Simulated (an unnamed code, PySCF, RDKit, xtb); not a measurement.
# Solving CH4MgSi, step by step, part 2 of 2

Given the formula CH4MgSi and nothing else, which arrangement of the atoms is the most stable in the gas at 298.15 K, and what are its properties?

xtb, the unnamed code and PySCF; isolated molecules. Earlier steps stand in the parts before.

## Step 11: c350 at CCSD(T)/def2-TZVPP

Input file input.yaml:

```yaml
crystal:
  periodic: [false, false, false]
  atoms:
    - {symbol: C, position_ang: [0.001926, 0.383519, 0.416723]}
    - {symbol: Mg, position_ang: [-1.060797, -0.362610, -1.476190]}
    - {symbol: Si, position_ang: [0.270777, -1.377702, 0.475202]}
    - {symbol: H, position_ang: [-2.099658, -0.033949, -2.779627]}
    - {symbol: H, position_ang: [0.739455, 1.173229, 0.553629]}
    - {symbol: H, position_ang: [-1.015463, 0.799175, 0.513382]}
    - {symbol: H, position_ang: [1.775840, -1.473162, 0.567440]}
basis:
  gaussian:
    orbitals: def2-TZVPP
correlation:
  method: ccsd_t
  frozen_orbitals: {C: 1, H: 0, Si: 5, Mg: 1}
```

Launch:

```console
dft run input.yaml --threads 2 --pin off --max-ram 4350MiB --events-out events.jsonl --progress --plain --runs-dir runs
```

The program printed, shortened:

```text
Warning: RAYON_NUM_THREADS=2 ignored (pool sized by the plan → 2); use --threads N
Functional definition: HF
  name "HF"
[...]
1010 factors; integrals over basis functions are off by at most 1.2e-3 eV
[...]
mean field -14386.15402426 eV, -528.6814091062 hartree, gradient 4.7e-6 eV, S^2 0.000000; 0 other end points of the search recorded, 0 dependent functions left out; unrestricted orbitals would lower it
7 core orbitals not correlated: weight in the atoms' cores, before any rotation towards them, 1.000 or more for the frozen orbitals, at most 0.000 for the correlated occupied ones
reference -14386.15402426 eV, -528.6814091062 hartree; 11, 11 occupied and 143, 143 virtual orbitals, 1010 factors
second order -13.51466656 eV of doubles, -0.00000000 eV of singles
cycle   1  -14.16338836 eV  change   -6.5e-1 eV  update   8.7e-2
[...]
cycle  10  -14.59813038 eV  change    2.7e-5 eV  update   2.7e-5
perturbative correction -0.51021849 eV, -0.0187501837 hartree
Total energy: -14401.26237313 eV, -529.2366306863 hartree
```

Wall time 35 s (2 threads of Intel Xeon at 2.50GHz (Skylake/Cascade Lake), shared host); peak memory 1.3 GiB.

For c089a, c350, c054a the log finds that unrestricted Hartree-Fock orbitals lie lower, a sign to watch the closed-shell reference there.

## Step 12: Free energies and the winner

Energies in kcal/mol from c089a; G adds the thermal terms to the CCSD(T)/def2-TZVPP energy. The columns left of the relaxed level are at the tight-binding geometries.

```csv
label,SMILES,spin,HF/STO-3G,r2SCAN-D4/def2-SVP,r2SCAN-D4/def2-TZVP,HF/def2-TZVPP,MP2/def2-TZVPP,CCSD(T)/def2-TZVPP,G,share at equilibrium,T1
c089a,C=[SiH][MgH],singlet,0.0,0.0,0.0,0.0,0.0,0.0,0.0,91.7 %,0.012
c350,[CH2]1[MgH][SiH]1 ‡,singlet,-8.8,6.2,1.3,4.1,1.3,1.7,1.5,7.9 %,0.012
c054a,[MgH][CH]=[SiH2],singlet,10.8,5.4,4.8,4.9,2.6,4.9,3.2,0.4 %,0.013
c094a,[CH3][Mg][SiH],triplet,-3.9,14.1,6.2,-7.8,9.5,10.0,10.6,< 0.1 %,0.014
```

‡ marks the bonded skeleton alone, with all bonds drawn single: no Lewis structure was assigned that passes a check against the bond lengths.

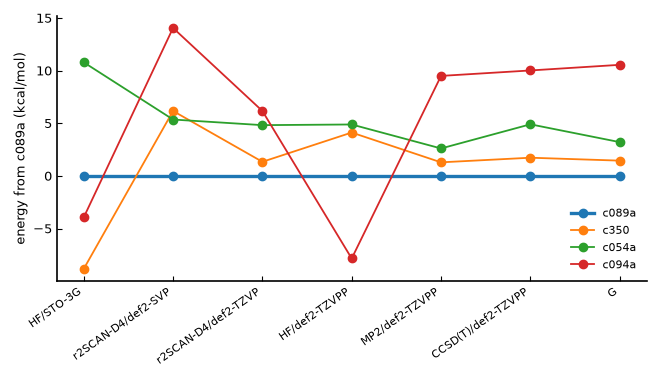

The finalists at each level, measured from c089a.

Lowest found: c089a, `C=[SiH][MgH]`, a singlet of point group Cs. Bond lengths: C1–Si3 1.728 Å, Mg2–Si3 2.553 Å, C1–H4 1.086 Å, C1–H5 1.086 Å, Si3–H6 1.496 Å, Mg2–H7 1.702 Å. Angles: C1–Si3–Mg2 121.4°, C1–Si3–H6 112.9°, Mg2–Si3–H6 125.7°, Si3–C1–H4 122.2°, Si3–C1–H5 123.7°, Si3–Mg2–H7 178.9°, H4–C1–H5 114.1°.

```xyz
7

C    -1.2580    2.9092   -1.2012
Mg   -1.1489    0.1465   -3.7416
Si   -1.3404    1.1976   -1.4230
H    -1.1226    3.5950   -2.0321
H    -1.3345    3.3953   -0.2328
H    -1.5294    0.4531   -0.1396
H    -1.0179   -0.5232   -5.3009
```

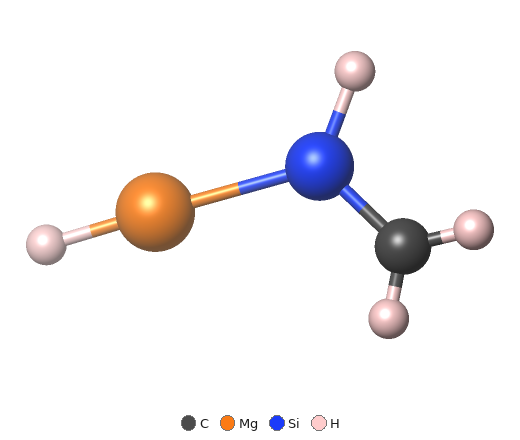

The lowest structure found, seen from a chosen angle (carbon dark grey, magnesium orange, silicon blue, hydrogen pink).

## Step 13: Density, orbitals and dipole (PBE0/def2-TZVPD)

Input file input.yaml:

```yaml
crystal:
  periodic: [false, false, false]
  atoms:
    - {symbol: C, position_ang: [-1.257978, 2.909238, -1.201199]}
    - {symbol: Mg, position_ang: [-1.148852, 0.146479, -3.741629]}
    - {symbol: Si, position_ang: [-1.340387, 1.197607, -1.422981]}
    - {symbol: H, position_ang: [-1.122574, 3.594994, -2.032129]}
    - {symbol: H, position_ang: [-1.334480, 3.395326, -0.232790]}
    - {symbol: H, position_ang: [-1.529438, 0.453105, -0.139626]}
    - {symbol: H, position_ang: [-1.017875, -0.523204, -5.300875]}
basis:
  gaussian: {orbitals: def2-TZVPD}
total_charge: 0
hamiltonian: {xc: pbe0}
output: {forces: true, orbitals: {seedname: orbitals}}
```

Launch:

```console
dft run input.yaml --threads 2 --pin off --max-ram 4350MiB --events-out events.jsonl --progress --plain --runs-dir runs
```

The program printed, shortened:

```text
Warning: RAYON_NUM_THREADS=2 ignored (pool sized by the plan → 2); use --threads N
Functional definition: PBE0
  name "PBE0"
[...]
982 factors; their error is unknown
[...]
mean field -14415.33194140 eV, -529.7536777836 hartree, gradient 3.2e-5 eV, S^2 0.000000; 0 other end points of the search recorded, 0 dependent functions left out
[...]
reference -14415.33198645 eV, -529.7536794391 hartree; 18, 18 occupied and 133, 133 virtual orbitals, 982 factors
[...]
Atom 2 at    -1.340387     1.197607    -1.422981 Å, force     0.004805     0.160154     0.043439 eV/Å
Atom 3 at    -1.122574     3.594994    -2.032129 Å, force    -0.000144    -0.013575    -0.011516 eV/Å
Atom 4 at    -1.334480     3.395326    -0.232790 Å, force    -0.002821    -0.020136     0.005533 eV/Å
Atom 5 at    -1.529438     0.453105    -0.139626 Å, force     0.000957    -0.015032    -0.016342 eV/Å
Atom 6 at    -1.017875    -0.523204    -5.300875 Å, force    -0.000454    -0.000060     0.004834 eV/Å
Dipole moment:     0.001670    -0.192319    -0.121325 e Å
```

Wall time 11 s (2 threads of Intel Xeon at 2.50GHz (Skylake/Cascade Lake), shared host).

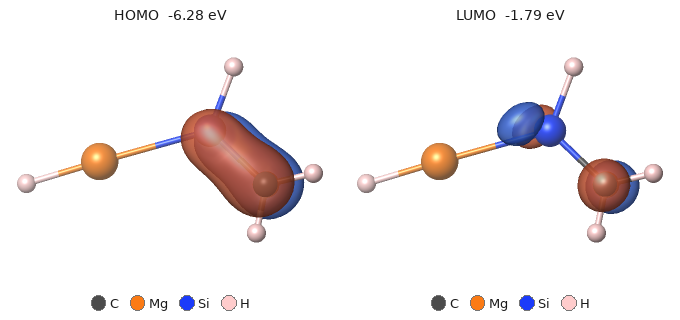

Frontier orbitals of this run, surfaces at ±0.2 Å^-3/2.

## Step 14: Frequencies after a tight-binding relaxation (GFN2-xTB)

Input file start.xyz:

```xyz
7
c089a
C     -1.257978     2.909238    -1.201199
Mg    -1.148852     0.146479    -3.741629
Si    -1.340387     1.197607    -1.422981
H     -1.122574     3.594994    -2.032129
H     -1.334480     3.395326    -0.232790
H     -1.529438     0.453105    -0.139626
H     -1.017875    -0.523204    -5.300875
```

Launch:

```console
xtb start.xyz --gfn 2 --ohess tight
```

The program printed, shortened:

```text
[...]
         ::                     SUMMARY                     ::
         :::::::::::::::::::::::::::::::::::::::::::::::::::::
         :: total energy              -6.368633593738 Eh    ::
         :: gradient norm              0.000073042350 Eh/a0 ::
         :: HOMO-LUMO gap              2.547420695547 eV    ::
         ::.................................................::
         :: SCC energy                -6.447953310453 Eh    ::
         :: -> isotropic ES            0.034064509657 Eh    ::
         :: -> anisotropic ES          0.010131329723 Eh    ::
         :: -> anisotropic XC         -0.001915739099 Eh    ::
         :: -> dispersion             -0.003865374893 Eh    ::
         :: repulsion energy           0.079319716715 Eh    ::
         :: add. restraining           0.000000000000 Eh    ::
         :: total charge              -0.000000000000 e     ::
         :::::::::::::::::::::::::::::::::::::::::::::::::::::
[...]
          | TOTAL ENERGY               -6.368633593727 Eh   |
          | TOTAL ENTHALPY             -6.327052877625 Eh   |
          | TOTAL FREE ENERGY          -6.364183607158 Eh   |
          | GRADIENT NORM               0.000073040988 Eh/α |
[...]
```

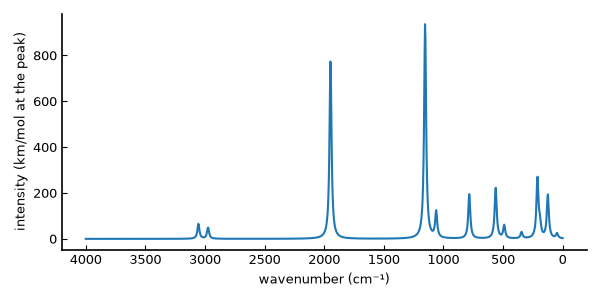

Harmonic infrared spectrum, unscaled, lines broadened by 10 cm⁻¹.

## Step 15: Electronic excitations (TD-CAM-B3LYP/def2-SVPD)

An in-house driver calls PySCF's response routines at TD-CAM-B3LYP/def2-SVPD; it has no typed input.

The program printed:

```text
coarse grid: 6816 points
cycle   1  E = -529.6801890936  dE = -1.059e-02  |g| = 3.942e-01  |ddm| = 2.995e+00
cycle   2  E = -529.6343018390  dE =  4.589e-02  |g| = 5.596e-01  |ddm| = 1.031e+00
cycle   3  E = -529.7364275794  dE = -1.021e-01  |g| = 2.727e-02  |ddm| = 5.970e-01
cycle   4  E = -529.7369091911  dE = -4.816e-04  |g| = 9.744e-03  |ddm| = 1.143e-01
cycle   5  E = -529.7369494907  dE = -4.030e-05  |g| = 2.117e-03  |ddm| = 2.423e-02
cycle   6  E = -529.7369518135  dE = -2.323e-06  |g| = 7.411e-04  |ddm| = 5.499e-03
final grid: 56152 points
cycle   7  E = -529.7990642168  dE = -6.330e-06  |g| = 1.180e-03  |ddm| = 1.894e-02
cycle   8  E = -529.7990642309  dE = -1.408e-08  |g| = 1.227e-03  |ddm| = 3.594e-03
cycle   9  E = -529.7990646481  dE = -4.172e-07  |g| = 2.465e-04  |ddm| = 1.394e-03
cycle  10  E = -529.7990646679  dE = -1.980e-08  |g| = 3.796e-05  |ddm| = 3.820e-04
cycle  11  E = -529.7990646688  dE = -8.911e-10  |g| = 6.413e-06  |ddm| = 1.140e-04
converged SCF energy = -529.7990646688

Static polarisability (au): isotropic 80.690, principal 62.119 73.665 106.286

Singlet excitations
state   eV       nm        f      main configurations
  1   4.1696    297.4   0.00514   H->L+1 0.89
  2   4.2381    292.5   0.17231   H->L 0.93
  3   4.3995    281.8   0.00624   H-1->L 0.92
  4   4.9279    251.6   0.00999   H-1->L+1 0.90
  5   4.9968    248.1   0.00903   H->L+2 0.90
  6   5.7683    214.9   0.12606   H->L+3 0.72, H-1->L+2 0.16
  7   5.9317    209.0   0.02454   H-1->L+3 0.55, H-2->L 0.29, H-1->L+7 0.10
  8   6.2512    198.3   0.05653   H-3->L 0.48, H->L+6 0.31, H-3->L+3 0.09

Triplet excitations (Tamm-Dancoff, eV): 2.1787 3.7141 4.0653
```

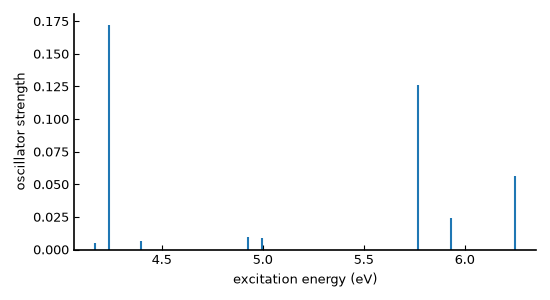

Vertical excitations as sticks.

The roots found:

```csv
excited state,energy (eV),strength
1,4.170,0.0051
2,4.238,0.1723
3,4.399,0.0062
4,4.928,0.0100
5,4.997,0.0090
6,5.768,0.1261
7,5.932,0.0245
8,6.251,0.0565
```

## Step 16: NMR shieldings (GIAO PBE0/pcSseg-1)

An in-house driver calls PySCF's response routines at GIAO PBE0/pcSseg-1; it has no typed input.

The program printed:

```text
coarse grid: 6816 points
cycle   1  E = -529.6082944942  dE =  1.884e-02  |g| = 4.728e-01  |ddm| = 2.461e+00
cycle   2  E = -529.3769441737  dE =  2.314e-01  |g| = 8.998e-01  |ddm| = 1.350e+00
cycle   3  E = -529.6816337136  dE = -3.047e-01  |g| = 7.292e-02  |ddm| = 1.026e+00
cycle   4  E = -529.6836602138  dE = -2.027e-03  |g| = 2.851e-02  |ddm| = 1.327e-01
cycle   5  E = -529.6839098112  dE = -2.496e-04  |g| = 5.256e-03  |ddm| = 3.890e-02
cycle   6  E = -529.6839196223  dE = -9.811e-06  |g| = 1.309e-03  |ddm| = 7.890e-03
final grid: 56152 points
cycle   7  E = -529.7024480113  dE = -9.195e-06  |g| = 3.441e-03  |ddm| = 1.019e-02
cycle   8  E = -529.7024470852  dE =  9.261e-07  |g| = 3.518e-03  |ddm| = 5.689e-03
cycle   9  E = -529.7024496491  dE = -2.564e-06  |g| = 1.425e-03  |ddm| = 3.858e-03
cycle  10  E = -529.7024503353  dE = -6.862e-07  |g| = 1.313e-04  |ddm| = 1.469e-03
cycle  11  E = -529.7024503406  dE = -5.268e-09  |g| = 2.516e-05  |ddm| = 1.847e-04
cycle  12  E = -529.7024503408  dE = -1.623e-10  |g| = 5.899e-06  |ddm| = 2.278e-05
converged SCF energy = -529.7024503408

GIAO shielding tensors (ppm)
atom      isotropic    diamagn.    paramagn.     s11        s22        s33       span
  0 C       21.747     256.090    -234.343   -193.083     67.390    190.934    384.017
  1 Mg     437.077     710.930    -273.852    307.072    311.077    693.082    386.010
  2 Si     249.333     884.191    -634.858     19.451    319.183    409.365    389.914
  3 H       24.244      28.953      -4.709     15.937     26.406     30.390     14.453
  4 H       23.934      31.200      -7.266     16.036     25.318     30.447     14.411
  5 H       26.129      31.257      -5.127     23.966     24.363     30.059      6.093
  6 H       26.400      26.877      -0.477     23.771     23.775     31.655      7.884
```

Isotropic shieldings (absolute, not shifts):

```csv
atoms,shielding (ppm)
C1,21.7
Mg2,437.1
Si3,249.3
H4,24.24
H5,23.93
H6,26.13
H7,26.40
```

## Step 17: The cation at the same geometry (PBE0/def2-TZVPD)

input.yaml, as its differences from that of step 13:

```diff
@@ -11,5 +11,9 @@
 basis:
-  gaussian: {orbitals: def2-TZVPD}
-total_charge: 0
-hamiltonian: {xc: pbe0}
-output: {forces: true, orbitals: {seedname: orbitals}}
+  gaussian:
+    orbitals: def2-TZVPD
+total_charge: 1
+magnetization:
+  spin_polarized: true
+  initial_magnetization: 1
+hamiltonian:
+  xc: {name: PBE0}
```

Launch:

```console
dft run input.yaml --threads 2 --pin off --max-ram 4350MiB --events-out events.jsonl --progress --plain --runs-dir runs
```

The program printed, shortened:

```text
Warning: RAYON_NUM_THREADS=2 ignored (pool sized by the plan → 2); use --threads N
[... 2 set-up lines as earlier in the session ...]
[...]
982 factors; their error is unknown
[...]
mean field -14407.22412630 eV, -529.4557210742 hartree, gradient 2.1e-5 eV, S^2 0.753725; 3 other end points of the search recorded, 0 dependent functions left out
reference -14407.22417077 eV, -529.4557227086 hartree; 18, 17 occupied and 133, 134 virtual orbitals, 982 factors
Total energy: -14407.22417077 eV, -529.4557227086 hartree
```

Run time: 21 s. Hardware: 2 threads of Intel Xeon at 2.50GHz (Skylake/Cascade Lake), shared host.

Difference from the parent: 8.11 eV.

## Step 18: The anion at the same geometry (PBE0/def2-TZVPD)

input.yaml, as its differences from that of step 17:

```diff
@@ -13,3 +13,5 @@
     orbitals: def2-TZVPD
-total_charge: 1
+scf:
+  lower_state_search: "off"
+total_charge: -1
 magnetization:
@@ -18,2 +20,2 @@
 hamiltonian:
-  xc: {name: PBE0}
+  xc: pbe0
```

Launch:

```console
dft run input.yaml --threads 2 --pin off --max-ram 4350MiB --events-out events.jsonl --progress --plain --runs-dir runs
```

The program printed, shortened:

```text
Warning: RAYON_NUM_THREADS=2 ignored (pool sized by the plan → 2); use --threads N
[... 2 set-up lines as earlier in the session ...]
[...]
982 factors; their error is unknown
[...]
mean field -14415.72420246 eV, -529.7680931116 hartree, gradient 3.1e-6 eV, S^2 0.763177; 0 other end points of the search recorded, 0 dependent functions left out
reference -14415.72424889 eV, -529.7680948180 hartree; 19, 18 occupied and 132, 133 virtual orbitals, 982 factors
Total energy: -14415.72424889 eV, -529.7680948180 hartree
Checks for a lower state left out: stability, starts, cluster_reference, orbital_swaps, neighbouring_geometries, increment
```

Run time: 9.9 s. Hardware: 2 threads of Intel Xeon at 2.50GHz (Skylake/Cascade Lake), shared host.

Parent less the species with the added electron: 0.39 eV.

## Step 19: The triplet at the same geometry (PBE0/def2-TZVPD)

Input file input.yaml:

```yaml
crystal:
  periodic: [false, false, false]
  atoms:
    - symbol: C
      position_ang: [-1.257978, 2.909238, -1.201199]
    - symbol: Mg
      position_ang: [-1.148852, 0.146479, -3.741629]
    - symbol: Si
      position_ang: [-1.340387, 1.197607, -1.422981]
    - symbol: H
      position_ang: [-1.122574, 3.594994, -2.032129]
    - symbol: H
      position_ang: [-1.334480, 3.395326, -0.232790]
    - symbol: H
      position_ang: [-1.529438, 0.453105, -0.139626]
    - symbol: H
      position_ang: [-1.017875, -0.523204, -5.300875]
basis:
  gaussian: {orbitals: def2-TZVPD}
hamiltonian: {xc: pbe0}
magnetization: {spin_polarized: true, initial_magnetization: 2}
```

Launch:

```console
dft run input.yaml --threads 2 --pin off --max-ram 4350MiB --events-out events.jsonl --progress --plain --runs-dir runs
```

The program printed, shortened:

```text
Warning: RAYON_NUM_THREADS=2 ignored (pool sized by the plan → 2); use --threads N
[... 2 set-up lines as earlier in the session ...]
[...]
982 factors; their error is unknown
[...]
mean field -14413.27701674 eV, -529.6781606953 hartree, gradient 4.2e-5 eV, S^2 2.012119; 2 other end points of the search recorded, 0 dependent functions left out
reference -14413.27706328 eV, -529.6781624056 hartree; 19, 17 occupied and 132, 134 virtual orbitals, 982 factors
Total energy: -14413.27706328 eV, -529.6781624056 hartree
```

Wall time 14 s (2 threads of Intel Xeon at 2.50GHz (Skylake/Cascade Lake), shared host).

It lies 2.05 eV above the singlet.

## Step 20: Stability of the closed-shell solution (PBE0/def2-SVP)

Input file input.py:

```python
# C=[SiH][MgH]
from pyscf import gto, dft

system = gto.Mole()
system.atom = [
    ('C', (-1.257978, 2.909238, -1.201199)),
    ('Mg', (-1.148852, 0.146479, -3.741629)),
    ('Si', (-1.340387, 1.197607, -1.422981)),
    ('H', (-1.122574, 3.594994, -2.032129)),
    ('H', (-1.334480, 3.395326, -0.232790)),
    ('H', (-1.529438, 0.453105, -0.139626)),
    ('H', (-1.017875, -0.523204, -5.300875)),
]
system.basis = 'def2-svp'
system.verbose = 3
system.max_memory = 3100
system.build()

myscf = dft.RKS(system)
myscf.xc = 'pbe0'
myscf = myscf.density_fit(auxbasis='def2-universal-jkfit')
myscf.grids.level = 3
myscf.max_cycle = 100
myscf.kernel()
if not myscf.converged:
    myscf = myscf.newton().run(myscf.mo_coeff, myscf.mo_occ)

e_tot = myscf.e_tot
print('E(%s) = %.9f' % ('PBE0', e_tot))
mo_i, mo_e, stable_i, stable_e = myscf.stability(internal=True, external=True, return_status=True)
print('stable: internal', stable_i, 'external', stable_e)
```

Launch:

```console
OMP_NUM_THREADS=2 python input.py
```

The program printed:

```text
converged SCF energy = -529.538052936449
E(PBE0) = -529.538052936
<class 'pyscf.df.df_jk.DFRKS'> wavefunction is stable in the internal stability analysis
<class 'pyscf.df.df_jk.DFRKS'> wavefunction is stable in the real -> complex stability analysis
<class 'pyscf.df.df_jk.DFRKS'> wavefunction is stable in the RHF/RKS -> UHF/UKS stability analysis
stable: internal True external True
```

## Step 21: Outcome

What follows sums up all 2 parts.

| quantity | value |
| --- | --- |
| lowest structure found | C=[SiH][MgH], singlet, Cs |
| next finalist | [CH2]1[MgH][SiH]1 ‡, singlet, 1.5 kcal/mol higher in G |
| share at equilibrium, among the finalists | 91.7 % |
| funnel | 23 starts, 20 minima at GFN2-xTB, 13 screening runs, 6 relaxed, 4 ranked |
| harmonic wavenumbers, lowest and highest (r2SCAN-D4/def2-TZVP) | 114 and 3210 cm⁻¹ |
| rotational constants, same geometry | 0.8128, 0.105, 0.093 cm⁻¹ |
| dipole moment (PBE0/def2-TZVPD) | 1.09 D |
| HOMO energy (PBE0/def2-TZVPD) | -6.28 eV |
| LUMO energy (PBE0/def2-TZVPD) | -1.79 eV |
| HOMO–LUMO gap (PBE0/def2-TZVPD) | 4.49 eV |
| lowest excitation (TD-CAM-B3LYP/def2-SVPD) | 4.17 eV (f = 0.005) |
| strongest of the states computed, same level | 4.24 eV (f = 0.172) |
| lowest triplet excitation, same level, Tamm-Dancoff | 2.18 eV |
| vertical ionisation energy | 8.11 eV |
| vertical electron affinity | 0.39 eV |
| vertical triplet less singlet | +2.05 eV |

In words: The lowest structure found is `C=[SiH][MgH]`. Its margin of 1.5 kcal/mol is inside the likely error of CCSD(T)/def2-TZVPP with harmonic terms (about 2 kcal/mol), so the order of the first two is not settled. r2SCAN-D4/def2-SVP, r2SCAN-D4/def2-TZVP and MP2/def2-TZVPP already put its bonding pattern lowest among the structures in one piece; HF/STO-3G favours the singlet [CH2]1[MgH][SiH]1 ‡; HF/def2-TZVPP favours the triplet [CH3][Mg][SiH]. The search is not exhaustive (a finite list of starts, one conformer a finalist), so a lower isomer can't be ruled out. Patterns outside the rules of the enumeration were met only by chance. Bonds to the alkali or alkaline-earth atom are largely ionic, and its place along soft bends is ill-defined. The lowest isomer need not be the one that is made and kept in a bottle, which depends on barriers.

‡ marks the bonded skeleton alone, with all bonds drawn single: no Lewis structure was assigned that passes a check against the bond lengths.
